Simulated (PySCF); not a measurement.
## Geometry relaxation, with input and output: CH$_{5}$OPSi

System: CH$_{5}$OPSi, SMILES O=C[SiH2]P.
Method: PBE0-D3(BJ)/def2-SVP geometry optimisation from the GFN2-xTB point and Hessian, gas phase (PySCF 2.14.0).

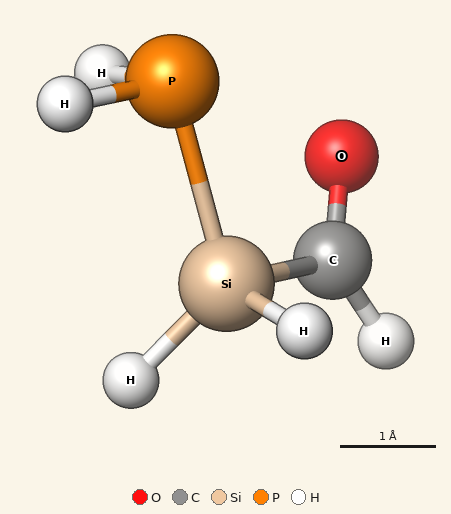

*The structure as given in the input (ball-and-stick view, seen at a tilt).*

Bond lengths as drawn: C–H 1.11 Å, C–O 1.20 Å, C–Si 1.92 Å, H–P 1.38 to 1.39 Å, H–Si 1.46 to 1.47 Å and P–Si 2.22 Å.

The input
```
{"job": {"xc": "PBE0", "basis": "def2-SVP", "kind": "refine"}, "charge": 0, "multiplicity": 1}
O     -0.839466     1.841234    -0.404252
C     -1.339875     0.767378    -0.190161
Si    -0.218136    -0.766280     0.100565
P      1.732117     0.234696    -0.272072
H     -2.443689     0.672339    -0.166769
H     -0.519530    -1.776557    -0.915773
H     -0.545085    -1.320751     1.419983
H      1.667871     1.057928     0.839490
H      2.519354    -0.703993     0.379496
```

The first line tells a small driver script what to run in PySCF; the rest is the geometry in Å.

Machine: 1 CPU thread, shared host.

Launch command:
```bash
OMP_NUM_THREADS=1 python <driver script> task.json out
```

What the program printed
```
step      E/eV     max force
  0    -20312.96908   1.1790
  1    -20313.05884   0.4450
  2    -20313.07277   0.2959
  3    -20313.07476   0.3306
  4    -20313.07679   0.0434
  5    -20313.07697   0.0158
  6    -20313.07698   0.0132
```

Trajectory as extended XYZ (Å, eV, eV/Å), 7 frames, from step=0 to step=6
```
9
Properties=species:S:1:pos:R:3:forces:R:3 step=0 energy=-20312.96908
O    -0.8395    1.8412   -0.4043    0.0990   0.3400  -0.0420
C    -1.3399    0.7674   -0.1902    0.0690  -0.0960  -0.0480
Si   -0.2181   -0.7663    0.1006   -0.0390   0.4960  -0.0130
P     1.7321    0.2347   -0.2721    0.1100   0.1070  -1.1690
H    -2.4437    0.6723   -0.1668   -0.5420  -0.0380   0.0310
H    -0.5195   -1.7766   -0.9158   -0.0730  -0.4340  -0.3950
H    -0.5451   -1.3208    1.4200   -0.0130  -0.2300   0.5110
H     1.6679    1.0579    0.8395   -0.1760   0.5960   0.7520
H     2.5194   -0.7040    0.3795    0.5660  -0.7410   0.3720
9
Properties=species:S:1:pos:R:3:forces:R:3 step=1 energy=-20313.05884
O    -0.9167    1.8895   -0.3630   -0.0010  -0.0500   0.0120
C    -1.3738    0.7846   -0.1975    0.0540   0.1690  -0.0490
Si   -0.2092   -0.7304    0.0738   -0.0170   0.1830   0.0300
P     1.7982    0.1987   -0.2863    0.1170   0.0610  -0.4250
H    -2.4840    0.6420   -0.1963   -0.1940  -0.0520   0.0120
H    -0.5304   -1.7786   -0.9223   -0.0290  -0.1800  -0.1830
H    -0.4820   -1.2861    1.4237   -0.0090  -0.0810   0.2140
H     1.6785    1.0598    0.8256   -0.0670   0.2190   0.2580
H     2.5329   -0.7734    0.4328    0.1450  -0.2690   0.1320
9
Properties=species:S:1:pos:R:3:forces:R:3 step=2 energy=-20313.07277
O    -0.9704    1.9208   -0.3226   -0.0970  -0.2770   0.0380
C    -1.3926    0.7959   -0.1901    0.0590   0.2600  -0.0600
Si   -0.1994   -0.7079    0.0547    0.0380   0.0810   0.0100
P     1.8531    0.1547   -0.3020    0.0640  -0.0670   0.0350
H    -2.5036    0.6078   -0.2018    0.0090   0.0170   0.0060
H    -0.5328   -1.7595   -0.9471   -0.0270  -0.0680  -0.0550
H    -0.4430   -1.2703    1.4170   -0.0150  -0.0250   0.0580
H     1.6917    1.0870    0.7655    0.0080   0.0170   0.0320
H     2.5107   -0.8225    0.5170   -0.0390   0.0620  -0.0630
9
Properties=species:S:1:pos:R:3:forces:R:3 step=3 energy=-20313.07476
O    -0.9628    1.8984   -0.4043    0.0930   0.3130  -0.0520
C    -1.4006    0.7968   -0.2064   -0.0930  -0.2990   0.0460
Si   -0.2027   -0.7020    0.0634   -0.0070  -0.0530   0.0250
P     1.8360    0.2021   -0.2841   -0.0260  -0.0050  -0.0120
H    -2.5140    0.6306   -0.1701   -0.0080  -0.0070   0.0010
H    -0.5155   -1.7728   -0.9365    0.0160   0.0360   0.0240
H    -0.4415   -1.2678    1.4323   -0.0050   0.0250  -0.0450
H     1.7010    1.0492    0.8576    0.0160  -0.0010   0.0070
H     2.5136   -0.8286    0.4386    0.0150  -0.0100   0.0060
9
Properties=species:S:1:pos:R:3:forces:R:3 step=4 energy=-20313.07679
O    -0.9959    1.9101   -0.4045   -0.0090   0.0010  -0.0020
C    -1.4157    0.7956   -0.2180   -0.0140  -0.0230   0.0090
Si   -0.2013   -0.6856    0.0749   -0.0250  -0.0180  -0.0200
P     1.8367    0.2168   -0.2765   -0.0250   0.0080  -0.0150
H    -2.5276    0.6074   -0.2012    0.0350   0.0080  -0.0030
H    -0.4970   -1.7696   -0.9160    0.0140   0.0340   0.0230
H    -0.4539   -1.2343    1.4460    0.0030   0.0080  -0.0110
H     1.7487    1.0172    0.9027    0.0050   0.0010   0.0050
H     2.5196   -0.8516    0.3831    0.0170  -0.0170   0.0140
9
Properties=species:S:1:pos:R:3:forces:R:3 step=5 energy=-20313.07697
O    -1.0045    1.9096   -0.4140   -0.0030  -0.0090   0.0030
C    -1.4194    0.7947   -0.2186    0.0090   0.0120  -0.0050
Si   -0.2023   -0.6822    0.0768    0.0040   0.0130  -0.0050
P     1.8368    0.2168   -0.2742   -0.0010  -0.0010   0.0010
H    -2.5294    0.6039   -0.1970   -0.0020  -0.0030   0.0000
H    -0.4900   -1.7620   -0.9166   -0.0050  -0.0070  -0.0010
H    -0.4570   -1.2303    1.4465   -0.0010  -0.0060   0.0040
H     1.7591    1.0128    0.9091    0.0000  -0.0010   0.0020
H     2.5202   -0.8574    0.3785   -0.0010   0.0020   0.0000
9
Properties=species:S:1:pos:R:3:forces:R:3 step=6 energy=-20313.07698
O    -1.0047    1.9107   -0.4113   -0.0050  -0.0120   0.0020
C    -1.4192    0.7950   -0.2196    0.0020   0.0100  -0.0010
Si   -0.2021   -0.6815    0.0767    0.0010   0.0010   0.0030
P     1.8364    0.2184   -0.2743    0.0040  -0.0030   0.0060
H    -2.5292    0.6026   -0.2014    0.0020   0.0010  -0.0010
H    -0.4921   -1.7638   -0.9140    0.0010   0.0000  -0.0020
H    -0.4553   -1.2291    1.4473   -0.0020   0.0010  -0.0010
H     1.7595    1.0111    0.9115   -0.0010  -0.0040  -0.0040
H     2.5203   -0.8575    0.3756   -0.0030   0.0050  -0.0030
```

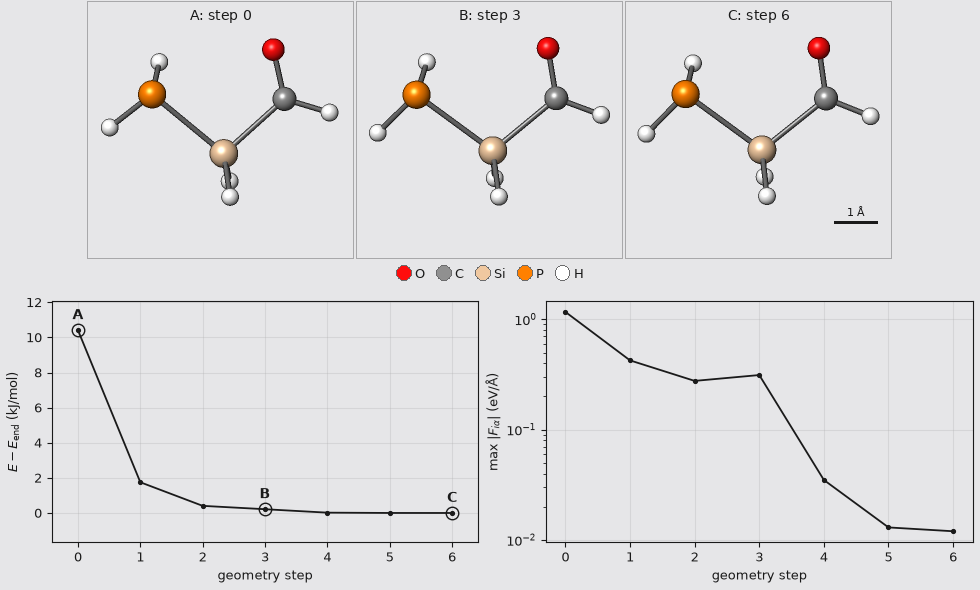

*Frames of the relaxation (ball-and-stick view, seen on its broad side) above the curves, on which the letters mark them (steps are counted from 0).*

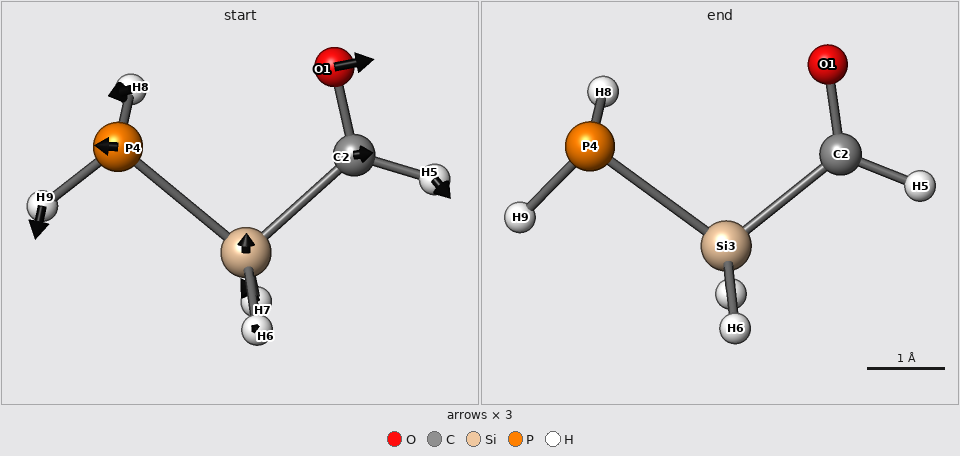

*Before (left) and after (right) the relaxation, at one scale (ball-and-stick view, seen on its broad side). The black arrows give the displacements, magnified 3 times.*

Over 6 geometry steps the energy falls by 10.4 kJ/mol. The largest force component goes from 1.2 to 0.012 eV/Å. The atom that moves furthest after the best rigid fit is O1 (0.18 Å). By element the largest moves are O 0.18 Å, H 0.15 Å, P 0.11 Å, Si 0.09 Å, C 0.09 Å. Distances before and after: P4–H8 1.385 → 1.428 Å, P4–H9 1.388 → 1.431 Å, Si3–P4 2.224 → 2.256 Å, Si3–H6 1.464 → 1.496 Å. Among the angles that change: C2–Si3–P4 97.3° → 103.9°, P4–Si3–H7 121.1° → 116.2°, Si3–P4–H9 96.6° → 93.5°. (Atoms are counted from 1 in the order of the input.)

Results in brief

```tsv
quantity	value
outcome	converged
total energy	−746.491817 hartree
wall time	22 s
peak memory	0.45 GiB
```

Hardware used: one thread of AMD EPYC 7B13. The machine was shared with other jobs.
